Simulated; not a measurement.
# Scatterers in a linear Tc chain

Aim: how strongly do single defects scatter electrons in this chain?

Program: an electronic-structure code. Level of theory: DFT PBE, plane waves, PAW; relaxation of a chain's period, in the first sound run; inputs show where later runs differ. Results are calculated unless marked as measured.

### Step 1. Starting point

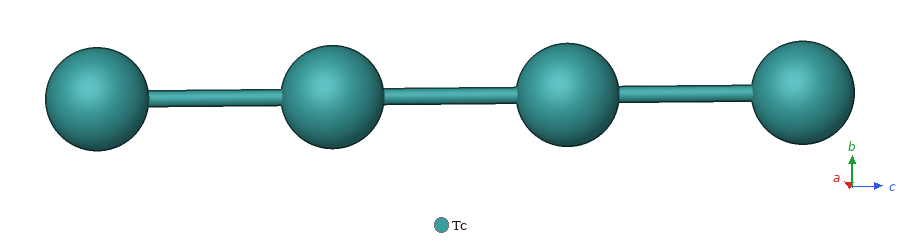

The cell as given, from the side, with the c axis across the page (technetium teal). 1×1×3 cells are drawn. Some periodic images of atoms are drawn too.

The cell holds 1 atom: 1 Tc. Its edges and angles: a = 7.500 Å, b = 7.500 Å, c = 2.734 Å, α = 90.0°, β = 90.0°, γ = 90.0°. Vacuum lies along a and b. The structure's axis is c.

### Step 2. Relaxing the period

Band widths follow the bond lengths, so the chain is relaxed first. The atoms and the third cell vector are free; the box across stays fixed as vacuum. Moments are seeded so that a magnetic state can form if it lies lower. A Fermi-Dirac smearing is set since the result may be a metal. The pressure printed is a third of the stress's trace over the whole box, vacuum included; only the stress along the axis is relaxed.

The input, input.yaml:

```yaml
crystal:
  lattice:
    - [7.5, 0.0, 0.0]
    - [0.0, 7.5, 0.0]
    - [0.0, 0.0, 2.7342]
  atoms:
    - { symbol: Tc, position: [0.5, 0.5, 0.0], spin: 2.0 }
magnetization:
  spin_polarized: true
kpoints:
  mp_grid: { grid: [1, 1, 30] }
scf:
  occupations: { method: fermi_dirac, width: 0.05 }
hamiltonian:
  xc: pbe
relax:
  cell: { fix: [a, b, alpha, beta, gamma] }
  max_steps: 60
```

Started as:

```
$ dft run input.yaml --threads 4 --pin off --max-ram 8192MiB --backend cpu --events-out ev --progress --plain --runs-dir out
```

Numbers of over 12 decimals in the logs are rounded to 6 here.

The log of the run:

```text
Engine: dft, aarch64-unknown-linux-gnu
Pseudopotentials: kind: paw
Pseudopotential: Tc, paw, valence charge 15, recommended cutoff 500 eV (normal), Tc.paw
Functional definition: PBE
  parameter kappa = 0.804
  parameter beta = 0.066725
  exchange = pbe_x(kappa = kappa, mu = beta*pi^2/3)
  correlation = pbe_c(beta = beta)
Crystal: 1 atoms, lattice volume = 153.799 Å³
Basis set: ecut = 500 eV, 3865 PW (Γ), exchange–correlation on 120×120×40 points (8 copies of the dense FFT grid, shifted against one another)
Bands: 13, of which v1, the nominal top of the filled ones, is band 8 counted from 1 (7 counted from 0)
Symmetry: 16 space group operations
Space group: P4/mmm (ITA 123), of the structure as read, at distance tolerance 5.4e-5 Å
Magnetic group: BNS 123.339 (UNI 999), of the structure as read, at distance tolerance 5.4e-5 Å
k-points: 16 of 30
Non-local potential: Tc, projectors of the file, l = 0: 3, l = 1: 3, l = 2: 2, l = 3: 2
PAW form: soft (Blöchl's): semilocal exchange-correlation on the pseudo side does not see the compensation charge
PAW one-centre angular grid: Tc, 590 points (default); XC on 64 Gauss nodes
Initial density: superposition of atomic densities (neutral atoms: chi_scale 0, normalization atom)
Starting moments: Σ|m| = 2 μB on 1 of 1 site
Initial wavefunctions: pseudopotential atomic-orbital guess
Functional: x = pbe(κ = 0.804, μ = 0.219515), c = pbe(β = 0.066725)
SCF iter   1: F=—  HF=-5392.503213 eV  |F-HF|=—  |Δ(HF+E_count)|=         —  Δρ=1.87e-2 (↑1.80e-2 ↓1.87e-2)  dr2=1.32e0  dr2_m=3.32e-1  M=2.543 μB ∫|m|=2.543 μB  β_m=0.30  ethr=3.10e-3  ⟨swp⟩=5.4  Hψ=2221  notcnv=0
Mixer restart at iter 1: flushing history
preconditioner: auto → LDOS  [metal: Δε(μ)=0.048 eV  Ē_g=4.677 eV  σ=0.050 eV  W_gap=0.23  n_scr=12 (ndim 8)  ℏωp=7.9 eV  f_vac=0.616  D(μ)=4.49/eV (n_scr^D=20)]
spin=Collinear: LDOS preconditioning applied to the charge; magnetization (m = ρ↑ − ρ↓) channel mixes plain (no charge-response kernel on spin).
SCF iter   2: F=—  HF=-5392.638199 eV  |F-HF|=—  |Δ(HF+E_count)|=   1.35e-1  Δρ=1.34e-2 (↑1.32e-2 ↓1.34e-2)  dr2=6.84e-1  dr2_m=1.81e-1  M=2.677 μB ∫|m|=2.677 μB  β_m=0.65  ethr=3.10e-3  ⟨swp⟩=2.2  Hψ=845  notcnv=0  defer=2
SCF iter   3: F=—  HF=-5392.862804 eV  |F-HF|=—  |Δ(HF+E_count)|=   2.25e-1  Δρ=5.85e-3 (↑5.85e-3 ↓5.17e-3)  dr2=5.83e-2  dr2_m=3.42e-2  M=3.222 μB ∫|m|=3.222 μB  β_m=0.82  ethr=3.10e-3  ⟨swp⟩=3.1  Hψ=814  notcnv=0  defer=2
SCF iter   4: F=—  HF=-5392.981333 eV  |F-HF|=—  |Δ(HF+E_count)|=         —  Δρ=4.99e-3 (↑4.99e-3 ↓4.05e-3)  dr2=1.52e-2  dr2_m=2.53e-2  M=3.696 μB ∫|m|=3.696 μB  β_m=0.82  ethr=3.88e-4  ⟨swp⟩=3.2  Hψ=1046  notcnv=0  defer=4
Mixer restart at iter 4: flushing history
SCF iter   5: F=—  HF=-5392.981420 eV  |F-HF|=—  |Δ(HF+E_count)|=   8.69e-5  Δρ=1.87e-3 (↑1.87e-3 ↓1.24e-3)  dr2=2.52e-3  dr2_m=3.16e-3  M=3.744 μB ∫|m|=3.744 μB  β_m=0.91  ethr=1.02e-4  ⟨swp⟩=2.1  Hψ=765  notcnv=0  defer=5
SCF iter   6: F=—  HF=-5392.981896 eV  |F-HF|=—  |Δ(HF+E_count)|=   4.76e-4  Δρ=5.56e-4 (↑5.56e-4 ↓2.54e-4)  dr2=6.67e-4  dr2_m=1.64e-4  M=3.787 μB ∫|m|=3.787 μB  β_m=0.91  ethr=1.68e-5  ⟨swp⟩=2.5  Hψ=721  notcnv=0  defer=5
SCF iter   7: F=—  HF=-5392.981859 eV  |F-HF|=—  |Δ(HF+E_count)|=   3.69e-5  Δρ=1.41e-4 (↑1.41e-4 ↓1.24e-4)  dr2=2.55e-5  dr2_m=1.62e-5  M=3.790 μB ∫|m|=3.790 μB  β_m=0.95  ethr=4.45e-6  ⟨swp⟩=2.6  Hψ=770  notcnv=0  defer=5
SCF iter   8: F=—  HF=-5392.981872 eV  |F-HF|=—  |Δ(HF+E_count)|=   1.33e-5  Δρ=3.01e-5 (↑2.63e-5 ↓3.01e-5)  dr2=3.32e-6  dr2_m=9.36e-8  M=3.790 μB ∫|m|=3.790 μB  β_m=0.96  ethr=1.70e-7  ⟨swp⟩=2.5  Hψ=771  notcnv=0  defer=5
SCF iter   9: F=—  HF=-5392.981874 eV  |F-HF|=—  |Δ(HF+E_count)|=   1.68e-6  Δρ=4.33e-6 (↑4.33e-6 ↓4.16e-6)  dr2=9.06e-8  dr2_m=1.93e-9  M=3.790 μB ∫|m|=3.790 μB  β_m=0.98  ethr=2.21e-8  ⟨swp⟩=2.2  Hψ=666  notcnv=0  defer=5
SCF iter  10: F=-5392.981874 eV  HF=-5392.981874 eV  |F-HF|=5.60e-9  |Δ(HF+E_count)|=   7.83e-8  Δρ=8.29e-7 (↑8.29e-7 ↓7.34e-7)  dr2=1.02e-9  dr2_m=3.44e-10  M=3.790 μB ∫|m|=3.790 μB  ethr=6.04e-10  ⟨swp⟩=2.2  Hψ=1349  notcnv=0
SCF 1 converged in 10 iterations: F = -5392.981874 eV  dr2 = 1.02e-9
  greatest PAW one-centre occupation: 0.989 electrons in one spin orbital (limit 2), on the Tc atom at site 0 (counted from 0), in its partial waves of l = 0
relax step   1: F+E_penalty+E_count = -5392.98187421 eV  Δ(F+E_penalty+E_count) = +0.000e0 eV  max|allowed force component| = 0.000e0 eV/Å  Δτ_max = 0.0000 Å  P = -1.375 GPa  Ω = 153.799 Å³  fix = [a, b, alpha, beta, gamma]  reactions: a -0.162, b -0.162 GPa  (10 SCF iters, dr2 threshold 1.00e-7 eV, accepted)
Crystal: 1 atoms, lattice volume = 146.301 Å³
Basis set: ecut = 500 eV, 3745 PW (Γ), exchange–correlation on 120×120×40 points (8 copies of the dense FFT grid, shifted against one another)
Initial density: handed on by an earlier stage of this run
Starting moments: Σ|m| = 2 μB on 1 of 1 site; this step starts from the density that it was given
Initial wavefunctions: those handed on with the density
iter 1 solved again at ethr=9.85e-5 eV; its pass at ethr=3.10e-3 eV (dr2=1.48e-2 eV) is discarded
SCF iter   1: F=—  HF=-5393.183453 eV  |F-HF|=—  |Δ(HF+E_count)|=         —  Δρ=6.93e-3 (↑6.93e-3 ↓4.85e-3)  dr2=1.56e-2  dr2_m=4.16e-2  M=3.401 μB ∫|m|=3.401 μB  β_m=0.30  ethr=9.85e-5  ⟨swp⟩=1.0  Hψ=2904  notcnv=0
preconditioner: auto → LDOS  [metal: Δε(μ)=0.011 eV  Ē_g=5.028 eV  σ=0.050 eV  W_gap=0.05  n_scr=12 (ndim 8)  ℏωp=8.1 eV  f_vac=0.658  D(μ)=2.48/eV (n_scr^D=12)]
spin=Collinear: LDOS preconditioning applied to the charge; magnetization (m = ρ↑ − ρ↓) channel mixes plain (no charge-response kernel on spin).
SCF iter   2: F=—  HF=-5393.175071 eV  |F-HF|=—  |Δ(HF+E_count)|=   8.38e-3  Δρ=4.94e-3 (↑4.94e-3 ↓3.61e-3)  dr2=6.89e-3  dr2_m=2.21e-2  M=3.386 μB ∫|m|=3.386 μB  β_m=0.65  ethr=9.85e-5  ⟨swp⟩=2.1  Hψ=530  notcnv=0
SCF iter   3: F=—  HF=-5393.168501 eV  |F-HF|=—  |Δ(HF+E_count)|=   6.57e-3  Δρ=6.81e-4 (↑6.81e-4 ↓5.22e-4)  dr2=1.74e-4  dr2_m=4.15e-4  M=3.321 μB ∫|m|=3.322 μB  β_m=0.76  ethr=4.59e-5  ⟨swp⟩=2.5  Hψ=811  notcnv=0
SCF iter   4: F=—  HF=-5393.168884 eV  |F-HF|=—  |Δ(HF+E_count)|=   3.82e-4  Δρ=1.62e-4 (↑1.62e-4 ↓1.30e-4)  dr2=2.03e-5  dr2_m=2.11e-5  M=3.300 μB ∫|m|=3.300 μB  β_m=0.88  ethr=1.16e-6  ⟨swp⟩=2.8  Hψ=818  notcnv=0
SCF iter   5: F=—  HF=-5393.168969 eV  |F-HF|=—  |Δ(HF+E_count)|=   8.49e-5  Δρ=4.19e-5 (↑4.19e-5 ↓2.56e-5)  dr2=3.10e-6  dr2_m=1.35e-6  M=3.287 μB ∫|m|=3.287 μB  β_m=0.94  ethr=1.35e-7  ⟨swp⟩=2.4  Hψ=749  notcnv=0
[...]
relax step   5: F+E_penalty+E_count = -5393.75779309 eV  Δ(F+E_penalty+E_count) = -1.870e-1 eV  max|allowed force component| = 0.000e0 eV/Å  Δτ_max = 0.0000 Å  P = -0.800 GPa  Ω = 123.808 Å³  energy of the carried Pulay correction = +2.620e-4 eV  fix = [a, b, alpha, beta, gamma]  reactions: a -0.237, b -0.237 GPa  (12 SCF iters, dr2 threshold 1.00e-7 eV, accepted)
[...]
relax step   6: F+E_penalty+E_count = -5393.64257566 eV  Δ(F+E_penalty+E_count) = +1.152e-1 eV  max|allowed force component| = 0.000e0 eV/Å  Δτ_max = 0.0000 Å  P = +2.434 GPa  Ω = 116.450 Å³  energy of the carried Pulay correction = +3.301e-4 eV  fix = [a, b, alpha, beta, gamma]  (8 SCF iters, dr2 threshold 1.00e-7 eV, rejected (line search))
[...]
relax step   7: F+E_penalty+E_count = -5393.76848674 eV  Δ(F+E_penalty+E_count) = -1.069e-2 eV  max|allowed force component| = 0.000e0 eV/Å  Δτ_max = 0.0000 Å  P = -0.287 GPa  Ω = 122.347 Å³  energy of the carried Pulay correction = +2.753e-4 eV  fix = [a, b, alpha, beta, gamma]  reactions: a -0.239, b -0.239 GPa  (10 SCF iters, accepted)
[...]
relax step   8: F+E_penalty+E_count = -5393.76889712 eV  Δ(F+E_penalty+E_count) = -4.104e-4 eV  max|allowed force component| = 0.000e0 eV/Å  Δτ_max = 0.0000 Å  P = -0.150 GPa  Ω = 121.983 Å³  energy of the carried Pulay correction = +2.787e-4 eV  fix = [a, b, alpha, beta, gamma]  reactions: a -0.239, b -0.239 GPa  (7 SCF iters, dr2 threshold 1.00e-7 eV, accepted)
Basis set: ecut = 500 eV, 3055 PW (Γ), exchange–correlation on 120×120×32 points (8 copies of the dense FFT grid, shifted against one another)
Initial wavefunctions: pseudopotential atomic-orbital guess (no wavefunctions were taken with the density)
iter 1 solved again at ethr=1.52e-7 eV; its pass at ethr=3.10e-3 eV (dr2=2.29e-5 eV) is discarded
SCF iter   1: F=—  HF=-5393.768489 eV  |F-HF|=—  |Δ(HF+E_count)|=         —  Δρ=5.55e-5 (↑5.54e-5 ↓5.55e-5)  dr2=3.67e-6  dr2_m=1.40e-11  M=0.000 μB ∫|m|=0.000 μB  β_m=0.65  ethr=1.52e-7  ⟨swp⟩=3.6  Hψ=3640  notcnv=0
preconditioner: auto → Resta (q_TF=auto, 1.924 Å⁻¹)  ε∞=2.9  [insulator: Δε(μ)=0.217 eV  Ē_g=6.377 eV  σ=0.050 eV  W_gap=0.73  n_scr=20 (ndim 8)  ℏωp=8.9 eV  f_vac=0.660  D(μ)=1.50/eV (n_scr^D=8)  ε∞_Penn≈2.9  vacuum switching on, ρ_ref=2.9e-3 e/Å³]
spin=Collinear: Resta preconditioning applied to the charge; magnetization (m = ρ↑ − ρ↓) channel mixes plain (no charge-response kernel on spin).
SCF iter   2: F=—  HF=-5393.768491 eV  |F-HF|=—  |Δ(HF+E_count)|=   2.00e-6  Δρ=2.11e-5 (↑2.11e-5 ↓2.10e-5)  dr2=5.03e-7  dr2_m=6.14e-12  M=0.000 μB ∫|m|=0.000 μB  β_m=0.45  ethr=2.44e-8  ⟨swp⟩=2.9  Hψ=664  notcnv=0
SCF iter   3: F=—  HF=-5393.768493 eV  |F-HF|=—  |Δ(HF+E_count)|=   2.25e-6  Δρ=1.43e-5 (↑1.43e-5 ↓1.43e-5)  dr2=1.93e-7  dr2_m=4.33e-12  M=0.000 μB ∫|m|=0.000 μB  β_m=0.72  ethr=3.35e-9  ⟨swp⟩=2.4  Hψ=572  notcnv=0
SCF iter   4: F=—  HF=-5393.768496 eV  |F-HF|=—  |Δ(HF+E_count)|=   2.50e-6  Δρ=3.99e-6 (↑3.99e-6 ↓3.95e-6)  dr2=9.54e-8  dr2_m=1.06e-12  M=0.000 μB ∫|m|=0.000 μB  β_m=0.86  ethr=1.29e-9  ⟨swp⟩=2.7  Hψ=654  notcnv=0
SCF iter   5: F=—  HF=-5393.768496 eV  |F-HF|=—  |Δ(HF+E_count)|=   3.08e-7  Δρ=7.37e-7 (↑7.32e-7 ↓7.37e-7)  dr2=2.84e-9  dr2_m=4.80e-14  M=0.000 μB ∫|m|=0.000 μB  β_m=0.93  ethr=6.36e-10  ⟨swp⟩=2.1  Hψ=632  notcnv=0
SCF iter   6: F=—  HF=-5393.768496 eV  |F-HF|=—  |Δ(HF+E_count)|=   1.24e-8  Δρ=1.02e-7 (↑9.89e-8 ↓1.02e-7)  dr2=5.30e-11  dr2_m=1.15e-14  M=0.000 μB ∫|m|=0.000 μB  β_m=0.97  ethr=1.89e-11  ⟨swp⟩=2.0  Hψ=614  notcnv=0
SCF iter   7: F=—  HF=-5393.768496 eV  |F-HF|=—  |Δ(HF+E_count)|=   1.20e-7  Δρ=6.38e-8 (↑6.36e-8 ↓6.38e-8)  dr2=8.09e-12  dr2_m=2.97e-15  M=0.000 μB ∫|m|=0.000 μB  β_m=0.89  ethr=1.00e-12  ⟨swp⟩=2.5  Hψ=656  notcnv=0
SCF iter   8: F=—  HF=-5393.768496 eV  |F-HF|=—  |Δ(HF+E_count)|=  4.55e-12  Δρ=2.55e-8 (↑2.55e-8 ↓2.47e-8)  dr2=1.30e-12  dr2_m=9.80e-16  M=0.000 μB ∫|m|=0.000 μB  β_m=0.95  ethr=1.00e-12  ⟨swp⟩=1.0  Hψ=416  notcnv=0
SCF iter   9: F=-5393.768496 eV  HF=-5393.768496 eV  |F-HF|=3.64e-12  |Δ(HF+E_count)|=  1.09e-11  Δρ=6.03e-9 (↑6.03e-9 ↓5.83e-9)  dr2=2.57e-13  dr2_m=2.82e-17  M=0.000 μB ∫|m|=0.000 μB  ethr=1.00e-12  ⟨swp⟩=4.1  Hψ=1558  notcnv=0
the starting moments were not kept: the SCF closed with an absolute magnetisation of 1.4e-8 μB, where they sum to 2 μB in size (1 site). That is at most 0.1 of that sum. Measured as dr2_m measures the in/out step, that magnetisation stands 7.5e-17 eV from none, at or under the dr2_threshold of 1.0e-11 eV: it is no larger than a step whose dr2_m would equal this threshold.
SCF 9 converged in 9 iterations: F = -5393.768496 eV  dr2 = 2.57e-13
relax step   9: F+E_penalty+E_count = -5393.76849589 eV  Δ(F+E_penalty+E_count) = +4.012e-4 eV  max|allowed force component| = 0.000e0 eV/Å  Δτ_max = 0.0000 Å  P = -0.149 GPa  Ω = 121.983 Å³  fix = [a, b, alpha, beta, gamma]  reactions: a -0.238, b -0.238 GPa  stress off target by 3.04e-2 GPa on what of the cell is left free  SCF on the basis re-selected at this cell (its energy is not comparable with the rows above)  (9 SCF iters)
basis re-selected at this cell: Δ(F+E_penalty+E_count) = +4.012e-4 eV, ΔP = +0.001 GPa vs the last step (what re-selecting the basis moved, of the pressure what is left beyond the Pulay correction that the steps carried, after the strain that the cell walked since its last selection, with what the two solves' SCF thresholds leave and, on support functions, any second-order correction that the steps lacked; it is no measure of the basis error at this ecutwfc). The dense FFT grid was sized anew with the basis: this SCF ran on 60×60×16 points, the steps before it on 60×60×20, so part of this shift can come from that change (see relax.cell in the input reference). [rest of the remark cut]
SCF converged after 9 iterations
Magnetization: 0.0000 μB (7.5000 up, 7.5000 down)
Absolute magnetization: 0.0000 μB (∫|ρ↑−ρ↓|, with the PAW one-centre terms)
Spin contamination: 0.0000 ħ² per cell (⟨S²⟩ above its minimum at these occupations)
Per-site moments (μB) at R_I (Å): [(8.319963193744027e-9, 0.894539)]
Free energy (F): -5393.768496 eV
Harris-Foulkes:  -5393.768496 eV  (|F-HF|=3.64e-12)
Internal energy: -5393.755584 eV  (E = F + TS)
E sigma→0 (E₀):  -5393.762040 eV
Entropy (-TS):   -0.012912 eV (-12.912 meV/atom)
Fermi energy:    -1.607522 eV
--- Per-component energies (eV) ---
  E_band       = -403.009602
  E_kinetic    = 627.336418
  E_local      = -4125.081463  (includes V_loc(G=0)·N_el)
  E_nonlocal   = 286.942948
  E_hartree    = 1609.370681
  E_xc         = -236.427212
  E_vxc        = -290.621785  (∫ρ·V_xc dr)
  E_paw        = -3278.554655  (= ΣΔE_a)
  E_vpaw       = -120.327090  (= ΣTr[D̂ρ^β])
  E_aug_tail   = -0.000029  (compensation charges beyond the density's cutoff)
  E_ewald      = -277.342272
  E_smearing   = -0.012912  (= −TS)
  E_closure    = 0.000000  (closes the sum)
  Σ components = -5393.768496   (vs F -5393.768496, Δ=0.00e0)
--- Forces (eV/Å), atoms counted from 1 ---
  atom   1  Tc     0.00000000    -0.00000000     0.00000000
  max |Σ_I F_I| component: 1.64e-28 eV/Å
--- Stress (GPa, compression-positive) ---
       -0.238345       0.000000       0.000000
        0.000000      -0.238345       0.000000
        0.000000       0.000000       0.030437
  P = ⅓ Tr σ = -0.1488 GPa (-1.488 kbar)
--- Relaxed structure (8 steps of the walk, 7 accepted, 1 SCFs on fresh bases) ---
  F+E_penalty+E_count = -5393.76849589 eV   max|allowed force component| = 0.000e0 eV/Å   (the final SCF, on the basis selected at the relaxed cell)
  cell:  # Å, volume = 121.9826 Å³
    - [7.5, 0.0, 0.0]
    - [0.0, 7.5, 0.0]
    - [0.0, 0.0, 2.168580]
  atoms:
    - { symbol: Tc, position: [0.5, 0.5, 0.0] }
```

It took 16 s on 4 threads of Arm Neoverse V1, shared host; peak memory 0.45 GiB.

Step by step:

```tsv
step	energy less that of the first step (eV)	largest force component (eV/Å)	pressure (GPa)	volume (Å³)
1	0.0000	0.0000	-1.38	153.80
2	-0.1871	0.0000	-1.55	146.30
3	-0.4016	0.0000	-1.65	138.80
4	-0.5889	0.0000	-1.09	131.31
5	-0.7759	0.0000	-0.80	123.81
6	-0.6607	0.0000	2.43	116.45
7	-0.7866	0.0000	-0.29	122.35
8	-0.7870	0.0000	-0.15	121.98
9*	-0.7866	0.0000	-0.15	121.98
```

Relaxation steps marked * repeat the geometry before them on a plane-wave basis chosen anew for their cell, so energy and pressure can jump there. Relaxation step 6 was tried and not accepted.

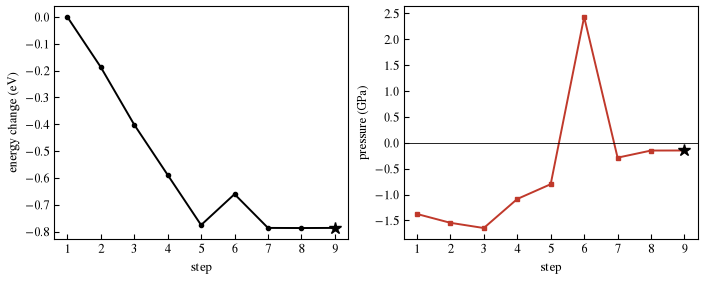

Energy and pressure along the relaxation. Stars mark steps on a basis chosen anew.

```tsv
cell as run	before	after	change
c (Å)	2.734	2.169	-20.7 %
```

The relaxed structure:

```xyz
1
Lattice="7.5000 0.0000 0.0000 0.0000 7.5000 0.0000 0.0000 0.0000 2.1686" Properties=species:S:1:pos:R:3
Tc    3.7500    3.7500    0.0000
```

This step gave:

```
energy at zero smearing    : -5393.7620 eV
cell length along the wire : 2.169 Å
```

The cell's length comes to 2.169 Å with no moment. That is -21 % against the start, more than a small adjustment.

The cell shrank by 20.7 % in its periodic edges.

(Continued in part 2 of 4.)

[Logs are printed without paths, hosts, clocks, repeated set-up lines and the standing remarks that a program may print on its own settings, such as how far it seeks lower states.]

[Hosts, paths, dates, database ids (printed as entryN), source tags and the programs' standing remarks are cut or masked in the printed files.]
